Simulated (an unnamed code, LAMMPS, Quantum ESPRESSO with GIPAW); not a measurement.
# Si7Zn5O19: predicting 17O parameters site by site

The model is a silicate glass of 31 atoms, Si7Zn5O19, relaxed by DFT.

```
Si Zn O
1.0
     7.52248    0.01174   -0.23094
     0.01174    7.31141    0.36174
    -0.23094    0.36174    7.09193
Si Zn O
7 5 19
Direct
  0.42246 0.89715 0.77820
  0.48478 0.03151 0.18715
  0.81480 0.45990 0.92905
  0.04173 0.75885 0.69530
  0.24932 0.24173 0.62869
  0.54897 0.53464 0.61929
  0.16806 0.76037 0.26848
  0.49716 0.48818 0.19574
  0.15135 0.32177 0.17154
  0.87871 0.09665 0.44418
  0.98035 0.06019 0.92398
  0.77670 0.75096 0.25218
  0.41054 0.24051 0.17640
  0.40313 0.07780 0.62351
  0.64048 0.56584 0.41758
  0.90714 0.28154 0.05837
  0.51346 0.95472 0.97943
  0.07446 0.71787 0.47600
  0.96263 0.58037 0.81290
  0.99850 0.86449 0.14357
  0.53752 0.73510 0.70119
  0.22648 0.80734 0.81240
  0.24063 0.57436 0.19034
  0.68046 0.99840 0.30407
  0.90778 0.93747 0.68938
  0.16813 0.21880 0.83263
  0.70470 0.58333 0.06122
  0.67081 0.39071 0.76819
  0.35455 0.43864 0.59022
  0.33684 0.89675 0.28839
  0.09733 0.23144 0.44686
```

Atoms are numbered through the whole cell, in this order.

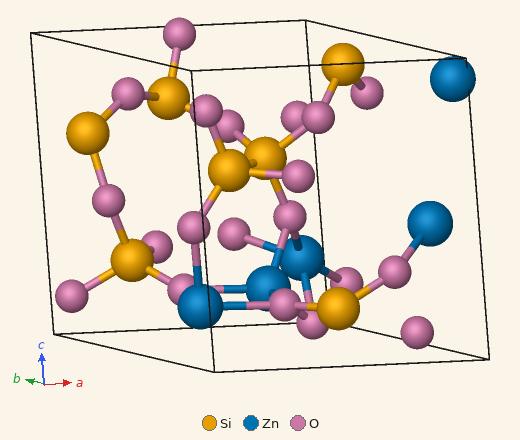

The relaxed model (silicon orange, zinc blue, oxygen pink). Bonds to atoms that aren't drawn are left out. Some periodic images of atoms are drawn too.

```csv
atom,surroundings,further,mean bond (Å),bridge angle (°)
O13,non-bridging Si-O,near 2 Zn,1.621,-
O14,bridging Si-O-Si,-,1.652,123
O15,non-bridging Si-O,near 2 Zn,1.625,-
O16,non-bridging Si-O,near 2 Zn,1.646,-
O17,bridging Si-O-Si,-,1.649,148
O18,bridging Si-O-Si,-,1.662,153
O19,bridging Si-O-Si,-,1.624,156
O20,non-bridging Si-O,near 2 Zn,1.648,-
O21,bridging Si-O-Si,-,1.631,151
O22,bridging Si-O-Si,-,1.635,141
O23,non-bridging Si-O,near 2 Zn,1.627,-
O24,non-bridging Si-O,near 2 Zn,1.650,-
O25,non-bridging Si-O,near 2 Zn,1.645,-
O26,non-bridging Si-O,near 1 Zn,1.601,-
O27,non-bridging Si-O,near 2 Zn,1.628,-
O28,bridging Si-O-Si,-,1.646,123
O29,bridging Si-O-Si,-,1.644,143
O30,bridging Si-O-Si,-,1.633,149
O31,non-bridging Si-O,near 2 Zn,1.678,-
```

Estimate the calculated NMR parameters of the sites listed (PBE; shieldings by GIPAW, field gradients by a separate PAW run).

Reference lines, from the same functional and files: 17O: δ = (263.5 − σ) / 1.182, zero at liquid water, fitted to 7 measured sites in Al2O3, Li2SO4·H2O, MgO, Na2Si2O5 and SiO2, with a scatter of 5.0 ppm (standard error over the points kept). Those crystals were relaxed in atoms and cell by the unnamed code on the PAW set used for this model (soft_1). The σ that goes into the line is σ_iso plus the shape term of a spherical sample, 8.7 ppm here.

σ_iso holds no macroscopic shape term. C_Q is for 17O.

```csv
atom,σ_iso (ppm),span (ppm),δ_iso (ppm),C_Q (MHz),η_Q
O13,227.8,72.6,22.8,5.06,0.75
O14,177.2,48.7,65.6,-5.55,0.47
O15,210.4,115.8,37.6,4.15,0.71
O16,199.6,52.9,46.7,4.11,0.62
O17,193.4,76.0,52.0,-6.40,0.19
O18,177.8,81.8,65.2,-6.30,0.33
O19,199.9,79.9,46.5,-6.60,0.04
O20,195.8,66.2,49.9,4.74,0.47
O21,200.9,67.9,45.6,-6.66,0.13
O22,177.5,54.4,65.5,-5.83,0.31
O23,221.1,79.1,28.5,5.08,0.76
O24,221.3,52.2,28.3,6.16,0.66
O25,196.4,39.5,49.4,4.95,0.24
O26,181.7,97.6,61.8,-4.43,0.68
O27,208.2,65.8,39.4,4.94,0.54
O28,188.9,58.1,55.8,-5.00,0.58
O29,194.9,68.8,50.7,-6.30,0.05
O30,193.8,66.1,51.6,-6.39,0.20
O31,207.4,68.3,40.1,5.11,0.84
```

Non-bridging oxygens have smaller couplings than bridging ones (mean P_Q 5.2 against 6.2 MHz), as their bonds to the modifiers are more ionic. A cell this small, quenched at 50 K/ps, samples local units but gives no reliable shares of them. In tests on four oxide crystals this set-up gave field gradients 4 to 9 % above those of a second PAW code at oxygen, and 6 % below at Al in corundum. The k mesh (2×2×2, shifted) is coarse and was not converged for this cell. The reference line of 17O has a scatter of 5.0 ppm.

Wall times in the study that this comes from, which may hold more runs than are used here (PBE, Zn5Si7O19, 31 atoms, k-mesh 2×2×2), on shared hosts:

| program | run | cutoff | hardware | wall time |
| --- | --- | --- | --- | --- |
| unnamed code | SCF and fields at the nuclei | 420 eV | 4 threads of Arm Neoverse V1 | 17 s |

Each time is that of one step. Some steps read the files of earlier runs, which need not all be listed here.

[Logs are printed without paths, hosts, clocks, repeated set-up lines and the standing remarks that a program may print on its own settings, such as how far it seeks lower states.]

[Hosts, paths, dates, database ids (printed as entryN), source tags and the programs' standing remarks are cut or masked in the printed files.]

[Where a shifted k mesh is named, it is that of the shielding runs; field gradients and relaxations by the unnamed code can have run on the unshifted mesh.]

[This study's Quantum ESPRESSO runs used a patched development version (8.0dev).]
